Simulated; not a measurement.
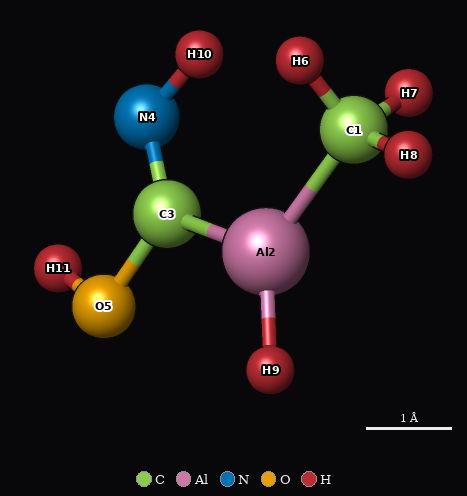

Figure 1. The starting structure (ball-and-stick view, seen at a tilt; atoms are numbered from 1 in the order of the input). Sticks mark near contacts. Bond lengths as drawn: Al–C 1.91 to 1.93 Å, Al–H 1.50 Å, C–H 1.10 Å, C–N 1.33 Å, C–O 1.42 Å, H–N 1.07 Å and H–O 1.03 Å.

## C2H6AlNO: molecular dynamics (part 1 of 3)

System: C2H6AlNO, SMILES [CH3][AlH][C](=N)O.
Method: RKS B3LYP-D4/STO-3G.

It belongs to a series of runs on one base structure; here: dynamics from the start. Figures and captions count atoms from 1; the log counts them from 0 in places.

Output
```
Engine: dft, x86_64-unknown-linux-gnu
Functional definition: B3LYP
  parameter a0 = 0.2
  parameter ax = 0.72
  parameter ac = 0.81
  exchange = (1 - a0 - ax)*slater_x + ax*b88_x + a0*exact_x
  correlation = (1 - ac)*vwn_rpa_c + ac*lyp_c
502 factors; integrals over basis functions are off by at most 1.6e-5 eV
mean field evaluation 1: about -12148.8048 eV, gradient 3.3e1 eV
mean field evaluation 2: about -12141.1242 eV, gradient 6.2e1 eV
mean field evaluation 4: about -12152.1455 eV, gradient 3.5e0 eV
mean field evaluation 8: about -12152.1185 eV, gradient 3.9e-2 eV
mean field -12152.11849800 eV, -446.5821177999 hartree, gradient 8.5e-6 eV, S^2 0.000000; 0 other end points of the search recorded, 0 dependent functions left out
the calculation of the forces begins
reference -12152.11869358 eV, -446.5821249872 hartree; 23, 23 occupied and 12, 12 virtual orbitals, 502 factors
md step     0: t =     0.00 fs  T =   909.1 K  F+E_penalty+E_count = -12152.43353497 eV  E_kin = 1.292600 eV  (24 SCF iters)
these checks for a lower state are left out or cut short: starts, cluster_reference, orbital_swaps, neighbouring_geometries, increment
502 factors; integrals over basis functions are off by at most 1.7e-5 eV
mean field evaluation 16: about -12152.1618 eV, gradient 1.1e0 eV
mean field -12152.10398197 eV, -446.5815843455 hartree, gradient 1.6e-5 eV, S^2 0.000000; 0 other end points of the search recorded, 0 dependent functions left out
the calculation of the forces begins
reference -12152.10417694 eV, -446.5815915104 hartree; 23, 23 occupied and 12, 12 virtual orbitals, 502 factors
md step     1: t =     0.50 fs  T =   866.5 K  F+E_penalty+E_count = -12152.41892908 eV  E_kin = 1.232082 eV  (28 SCF iters, 3 dispersion substeps)
[... from here on the SCF iterations and repeated set-up lines of each step are left out, up to the last step ...]
md step     2: t =     1.00 fs  T =   818.8 K  F+E_penalty+E_count = -12152.37615606 eV  E_kin = 1.164282 eV  (29 SCF iters, 3 dispersion substeps)
md step     3: t =     1.50 fs  T =   789.2 K  F+E_penalty+E_count = -12152.31589136 eV  E_kin = 1.122186 eV  (29 SCF iters, 3 dispersion substeps)
md step     4: t =     2.00 fs  T =   800.0 K  F+E_penalty+E_count = -12152.25519333 eV  E_kin = 1.137426 eV  (28 SCF iters, 3 dispersion substeps)
md step     5: t =     2.50 fs  T =   719.6 K  F+E_penalty+E_count = -12152.20761489 eV  E_kin = 1.023144 eV  (29 SCF iters, 3 dispersion substeps)
md step     6: t =     3.00 fs  T =   676.3 K  F+E_penalty+E_count = -12152.17248687 eV  E_kin = 0.961630 eV  (29 SCF iters, 3 dispersion substeps)
md step     7: t =     3.50 fs  T =   643.5 K  F+E_penalty+E_count = -12152.13741198 eV  E_kin = 0.914976 eV  (30 SCF iters, 3 dispersion substeps)
md step     8: t =     4.00 fs  T =   599.1 K  F+E_penalty+E_count = -12152.09410169 eV  E_kin = 0.851827 eV  (29 SCF iters, 3 dispersion substeps)
md step     9: t =     4.50 fs  T =   527.6 K  F+E_penalty+E_count = -12152.04285849 eV  E_kin = 0.750130 eV  (30 SCF iters, 3 dispersion substeps)
md step    10: t =     5.00 fs  T =   544.1 K  F+E_penalty+E_count = -12151.98420053 eV  E_kin = 0.773637 eV  (30 SCF iters, 3 dispersion substeps)
md step    11: t =     5.50 fs  T =   428.2 K  F+E_penalty+E_count = -12151.92263229 eV  E_kin = 0.608888 eV  (30 SCF iters, 3 dispersion substeps)
md step    12: t =     6.00 fs  T =   405.9 K  F+E_penalty+E_count = -12151.87541801 eV  E_kin = 0.577163 eV  (30 SCF iters, 3 dispersion substeps)
md step    13: t =     6.50 fs  T =   380.5 K  F+E_penalty+E_count = -12151.84999768 eV  E_kin = 0.540984 eV  (28 SCF iters, 3 dispersion substeps)
md step    14: t =     7.00 fs  T =   391.4 K  F+E_penalty+E_count = -12151.84796029 eV  E_kin = 0.556448 eV  (30 SCF iters, 3 dispersion substeps)
md step    15: t =     7.50 fs  T =   423.2 K  F+E_penalty+E_count = -12151.87056500 eV  E_kin = 0.601769 eV  (30 SCF iters, 3 dispersion substeps)
md step    16: t =     8.00 fs  T =   442.4 K  F+E_penalty+E_count = -12151.91592944 eV  E_kin = 0.629002 eV  (25 SCF iters, 3 dispersion substeps)
md step    17: t =     8.50 fs  T =   479.2 K  F+E_penalty+E_count = -12151.96418377 eV  E_kin = 0.681355 eV  (30 SCF iters, 3 dispersion substeps)
md step    18: t =     9.00 fs  T =   617.2 K  F+E_penalty+E_count = -12151.99459391 eV  E_kin = 0.877607 eV  (30 SCF iters, 3 dispersion substeps)
md step    19: t =     9.50 fs  T =   615.1 K  F+E_penalty+E_count = -12151.98274336 eV  E_kin = 0.874629 eV  (30 SCF iters, 3 dispersion substeps)
md step    20: t =    10.00 fs  T =   538.2 K  F+E_penalty+E_count = -12151.92271119 eV  E_kin = 0.765212 eV  (30 SCF iters, 3 dispersion substeps)
md step    21: t =    10.50 fs  T =   543.7 K  F+E_penalty+E_count = -12151.83579051 eV  E_kin = 0.773044 eV  (30 SCF iters, 3 dispersion substeps)
md step    22: t =    11.00 fs  T =   496.7 K  F+E_penalty+E_count = -12151.74167007 eV  E_kin = 0.706274 eV  (29 SCF iters, 3 dispersion substeps)
md step    23: t =    11.50 fs  T =   423.7 K  F+E_penalty+E_count = -12151.67172792 eV  E_kin = 0.602431 eV  (29 SCF iters, 3 dispersion substeps)
md step    24: t =    12.00 fs  T =   423.9 K  F+E_penalty+E_count = -12151.65124690 eV  E_kin = 0.602770 eV  (29 SCF iters, 3 dispersion substeps)
md step    25: t =    12.50 fs  T =   450.0 K  F+E_penalty+E_count = -12151.67612706 eV  E_kin = 0.639796 eV  (29 SCF iters, 3 dispersion substeps)
md step    26: t =    13.00 fs  T =   460.6 K  F+E_penalty+E_count = -12151.72396185 eV  E_kin = 0.654964 eV  (29 SCF iters, 3 dispersion substeps)
md step    27: t =    13.50 fs  T =   516.2 K  F+E_penalty+E_count = -12151.76132164 eV  E_kin = 0.733899 eV  (30 SCF iters, 3 dispersion substeps)
md step    28: t =    14.00 fs  T =   546.6 K  F+E_penalty+E_count = -12151.76566538 eV  E_kin = 0.777153 eV  (30 SCF iters, 3 dispersion substeps)
md step    29: t =    14.50 fs  T =   505.7 K  F+E_penalty+E_count = -12151.72528615 eV  E_kin = 0.718982 eV  (30 SCF iters, 3 dispersion substeps)
md step    30: t =    15.00 fs  T =   475.5 K  F+E_penalty+E_count = -12151.64893770 eV  E_kin = 0.676108 eV  (30 SCF iters, 3 dispersion substeps)
md step    31: t =    15.50 fs  T =   444.6 K  F+E_penalty+E_count = -12151.55845968 eV  E_kin = 0.632205 eV  (30 SCF iters, 3 dispersion substeps)
md step    32: t =    16.00 fs  T =   476.4 K  F+E_penalty+E_count = -12151.48169307 eV  E_kin = 0.677368 eV  (30 SCF iters, 3 dispersion substeps)
md step    33: t =    16.50 fs  T =   479.2 K  F+E_penalty+E_count = -12151.43857457 eV  E_kin = 0.681423 eV  (25 SCF iters, 3 dispersion substeps)
md step    34: t =    17.00 fs  T =   407.6 K  F+E_penalty+E_count = -12151.43185547 eV  E_kin = 0.579533 eV  (29 SCF iters, 3 dispersion substeps)
md step    35: t =    17.50 fs  T =   428.3 K  F+E_penalty+E_count = -12151.46350564 eV  E_kin = 0.608983 eV  (28 SCF iters, 3 dispersion substeps)
md step    36: t =    18.00 fs  T =   528.8 K  F+E_penalty+E_count = -12151.53710296 eV  E_kin = 0.751879 eV  (28 SCF iters, 3 dispersion substeps)
md step    37: t =    18.50 fs  T =   594.6 K  F+E_penalty+E_count = -12151.63087330 eV  E_kin = 0.845492 eV  (30 SCF iters, 3 dispersion substeps)
md step    38: t =    19.00 fs  T =   607.9 K  F+E_penalty+E_count = -12151.71230328 eV  E_kin = 0.864390 eV  (30 SCF iters, 3 dispersion substeps)
md step    39: t =    19.50 fs  T =   602.3 K  F+E_penalty+E_count = -12151.76086896 eV  E_kin = 0.856337 eV  (30 SCF iters, 3 dispersion substeps)
md step    40: t =    20.00 fs  T =   580.1 K  F+E_penalty+E_count = -12151.77640527 eV  E_kin = 0.824757 eV  (29 SCF iters, 3 dispersion substeps)
md step    41: t =    20.50 fs  T =   647.1 K  F+E_penalty+E_count = -12151.76492900 eV  E_kin = 0.920018 eV  (29 SCF iters, 3 dispersion substeps)
md step    42: t =    21.00 fs  T =   619.2 K  F+E_penalty+E_count = -12151.73148529 eV  E_kin = 0.880354 eV  (28 SCF iters, 3 dispersion substeps)
md step    43: t =    21.50 fs  T =   584.8 K  F+E_penalty+E_count = -12151.69997652 eV  E_kin = 0.831475 eV  (29 SCF iters, 3 dispersion substeps)
md step    44: t =    22.00 fs  T =   635.0 K  F+E_penalty+E_count = -12151.70331762 eV  E_kin = 0.902876 eV  (29 SCF iters, 3 dispersion substeps)
md step    45: t =    22.50 fs  T =   650.0 K  F+E_penalty+E_count = -12151.74167858 eV  E_kin = 0.924145 eV  (29 SCF iters, 3 dispersion substeps)
md step    46: t =    23.00 fs  T =   664.6 K  F+E_penalty+E_count = -12151.78944316 eV  E_kin = 0.944976 eV  (29 SCF iters, 3 dispersion substeps)
md step    47: t =    23.50 fs  T =   630.5 K  F+E_penalty+E_count = -12151.82169163 eV  E_kin = 0.896442 eV  (29 SCF iters, 3 dispersion substeps)
md step    48: t =    24.00 fs  T =   656.8 K  F+E_penalty+E_count = -12151.83209259 eV  E_kin = 0.933911 eV  (29 SCF iters, 3 dispersion substeps)
md step    49: t =    24.50 fs  T =   636.9 K  F+E_penalty+E_count = -12151.81312390 eV  E_kin = 0.905565 eV  (29 SCF iters, 3 dispersion substeps)
md step    50: t =    25.00 fs  T =   614.1 K  F+E_penalty+E_count = -12151.76690163 eV  E_kin = 0.873229 eV  (29 SCF iters, 3 dispersion substeps)
md step    51: t =    25.50 fs  T =   552.6 K  F+E_penalty+E_count = -12151.70494650 eV  E_kin = 0.785761 eV  (25 SCF iters, 3 dispersion substeps)
md step    52: t =    26.00 fs  T =   521.9 K  F+E_penalty+E_count = -12151.63672273 eV  E_kin = 0.742121 eV  (30 SCF iters, 3 dispersion substeps)
md step    53: t =    26.50 fs  T =   536.2 K  F+E_penalty+E_count = -12151.58031445 eV  E_kin = 0.762365 eV  (29 SCF iters, 3 dispersion substeps)
md step    54: t =    27.00 fs  T =   525.1 K  F+E_penalty+E_count = -12151.53928896 eV  E_kin = 0.746637 eV  (30 SCF iters, 3 dispersion substeps)
md step    55: t =    27.50 fs  T =   572.5 K  F+E_penalty+E_count = -12151.50477666 eV  E_kin = 0.813973 eV  (30 SCF iters, 3 dispersion substeps)
md step    56: t =    28.00 fs  T =   577.3 K  F+E_penalty+E_count = -12151.47903157 eV  E_kin = 0.820910 eV  (29 SCF iters, 3 dispersion substeps)
md step    57: t =    28.50 fs  T =   558.9 K  F+E_penalty+E_count = -12151.46129381 eV  E_kin = 0.794667 eV  (30 SCF iters, 3 dispersion substeps)
md step    58: t =    29.00 fs  T =   511.9 K  F+E_penalty+E_count = -12151.44604724 eV  E_kin = 0.727901 eV  (30 SCF iters, 3 dispersion substeps)
md step    59: t =    29.50 fs  T =   438.8 K  F+E_penalty+E_count = -12151.43444573 eV  E_kin = 0.623963 eV  (29 SCF iters, 3 dispersion substeps)
md step    60: t =    30.00 fs  T =   480.7 K  F+E_penalty+E_count = -12151.43148930 eV  E_kin = 0.683525 eV  (29 SCF iters, 3 dispersion substeps)
md step    61: t =    30.50 fs  T =   532.9 K  F+E_penalty+E_count = -12151.44499805 eV  E_kin = 0.757776 eV  (30 SCF iters, 3 dispersion substeps)
md step    62: t =    31.00 fs  T =   583.0 K  F+E_penalty+E_count = -12151.47508736 eV  E_kin = 0.828976 eV  (30 SCF iters, 3 dispersion substeps)
md step    63: t =    31.50 fs  T =   644.1 K  F+E_penalty+E_count = -12151.51607078 eV  E_kin = 0.915816 eV  (29 SCF iters, 3 dispersion substeps)
md step    64: t =    32.00 fs  T =   698.4 K  F+E_penalty+E_count = -12151.55947226 eV  E_kin = 0.993074 eV  (29 SCF iters, 3 dispersion substeps)
md step    65: t =    32.50 fs  T =   699.7 K  F+E_penalty+E_count = -12151.60630557 eV  E_kin = 0.994905 eV  (29 SCF iters, 3 dispersion substeps)
md step    66: t =    33.00 fs  T =   764.8 K  F+E_penalty+E_count = -12151.65695443 eV  E_kin = 1.087398 eV  (29 SCF iters, 3 dispersion substeps)
md step    67: t =    33.50 fs  T =   809.9 K  F+E_penalty+E_count = -12151.71165746 eV  E_kin = 1.151611 eV  (29 SCF iters, 3 dispersion substeps)
md step    68: t =    34.00 fs  T =   825.9 K  F+E_penalty+E_count = -12151.75510270 eV  E_kin = 1.174284 eV  (25 SCF iters, 3 dispersion substeps)
md step    69: t =    34.50 fs  T =   763.2 K  F+E_penalty+E_count = -12151.76558747 eV  E_kin = 1.085153 eV  (28 SCF iters, 3 dispersion substeps)
md step    70: t =    35.00 fs  T =   749.3 K  F+E_penalty+E_count = -12151.73577679 eV  E_kin = 1.065340 eV  (29 SCF iters, 3 dispersion substeps)
md step    71: t =    35.50 fs  T =   689.2 K  F+E_penalty+E_count = -12151.67061369 eV  E_kin = 0.979979 eV  (29 SCF iters, 3 dispersion substeps)
md step    72: t =    36.00 fs  T =   555.2 K  F+E_penalty+E_count = -12151.60072143 eV  E_kin = 0.789383 eV  (29 SCF iters, 3 dispersion substeps)
md step    73: t =    36.50 fs  T =   512.3 K  F+E_penalty+E_count = -12151.54517263 eV  E_kin = 0.728411 eV  (29 SCF iters, 3 dispersion substeps)
md step    74: t =    37.00 fs  T =   513.6 K  F+E_penalty+E_count = -12151.51164665 eV  E_kin = 0.730316 eV  (29 SCF iters, 3 dispersion substeps)
md step    75: t =    37.50 fs  T =   485.1 K  F+E_penalty+E_count = -12151.50915943 eV  E_kin = 0.689722 eV  (28 SCF iters, 3 dispersion substeps)
md step    76: t =    38.00 fs  T =   438.7 K  F+E_penalty+E_count = -12151.53509813 eV  E_kin = 0.623745 eV  (29 SCF iters, 3 dispersion substeps)
md step    77: t =    38.50 fs  T =   494.5 K  F+E_penalty+E_count = -12151.57959470 eV  E_kin = 0.703119 eV  (29 SCF iters, 3 dispersion substeps)
md step    78: t =    39.00 fs  T =   520.1 K  F+E_penalty+E_count = -12151.63478287 eV  E_kin = 0.739495 eV  (29 SCF iters, 3 dispersion substeps)
md step    79: t =    39.50 fs  T =   564.7 K  F+E_penalty+E_count = -12151.68060384 eV  E_kin = 0.802908 eV  (29 SCF iters, 3 dispersion substeps)
md step    80: t =    40.00 fs  T =   605.5 K  F+E_penalty+E_count = -12151.69943851 eV  E_kin = 0.860993 eV  (29 SCF iters, 3 dispersion substeps)
md step    81: t =    40.50 fs  T =   602.6 K  F+E_penalty+E_count = -12151.69326293 eV  E_kin = 0.856746 eV  (28 SCF iters, 3 dispersion substeps)
md step    82: t =    41.00 fs  T =   568.8 K  F+E_penalty+E_count = -12151.66691368 eV  E_kin = 0.808765 eV  (27 SCF iters, 3 dispersion substeps)
md step    83: t =    41.50 fs  T =   554.6 K  F+E_penalty+E_count = -12151.63451646 eV  E_kin = 0.788500 eV  (28 SCF iters, 3 dispersion substeps)
md step    84: t =    42.00 fs  T =   580.3 K  F+E_penalty+E_count = -12151.61597915 eV  E_kin = 0.825134 eV  (28 SCF iters, 3 dispersion substeps)
md step    85: t =    42.50 fs  T =   555.4 K  F+E_penalty+E_count = -12151.61070870 eV  E_kin = 0.789699 eV  (29 SCF iters, 3 dispersion substeps)
md step    86: t =    43.00 fs  T =   602.2 K  F+E_penalty+E_count = -12151.61771403 eV  E_kin = 0.856179 eV  (25 SCF iters, 3 dispersion substeps)
md step    87: t =    43.50 fs  T =   645.1 K  F+E_penalty+E_count = -12151.64688822 eV  E_kin = 0.917193 eV  (30 SCF iters, 3 dispersion substeps)
md step    88: t =    44.00 fs  T =   622.3 K  F+E_penalty+E_count = -12151.68436974 eV  E_kin = 0.884832 eV  (30 SCF iters, 3 dispersion substeps)
md step    89: t =    44.50 fs  T =   713.3 K  F+E_penalty+E_count = -12151.70928330 eV  E_kin = 1.014251 eV  (30 SCF iters, 3 dispersion substeps)
md step    90: t =    45.00 fs  T =   703.4 K  F+E_penalty+E_count = -12151.71028207 eV  E_kin = 1.000205 eV  (30 SCF iters, 3 dispersion substeps)
md step    91: t =    45.50 fs  T =   663.1 K  F+E_penalty+E_count = -12151.69940030 eV  E_kin = 0.942829 eV  (29 SCF iters, 3 dispersion substeps)
md step    92: t =    46.00 fs  T =   695.1 K  F+E_penalty+E_count = -12151.69030021 eV  E_kin = 0.988355 eV  (30 SCF iters, 3 dispersion substeps)
md step    93: t =    46.50 fs  T =   700.9 K  F+E_penalty+E_count = -12151.68742969 eV  E_kin = 0.996610 eV  (30 SCF iters, 3 dispersion substeps)
md step    94: t =    47.00 fs  T =   697.4 K  F+E_penalty+E_count = -12151.69747586 eV  E_kin = 0.991627 eV  (30 SCF iters, 3 dispersion substeps)
md step    95: t =    47.50 fs  T =   668.8 K  F+E_penalty+E_count = -12151.73198817 eV  E_kin = 0.950889 eV  (29 SCF iters, 3 dispersion substeps)
```

Timing: the B3LYP-D4/STO-3G dynamics run behind this (11 atoms in its input) took 9.4 min of wall time on one thread of Intel Xeon Platinum 8259CL (Skylake/Cascade Lake). Command: `dft run input.yaml --threads 1 --pin off --max-ram 2048MiB --backend cpu --events-out ev --progress --plain --runs-dir out`. The host was shared with other jobs. The program was a development build.
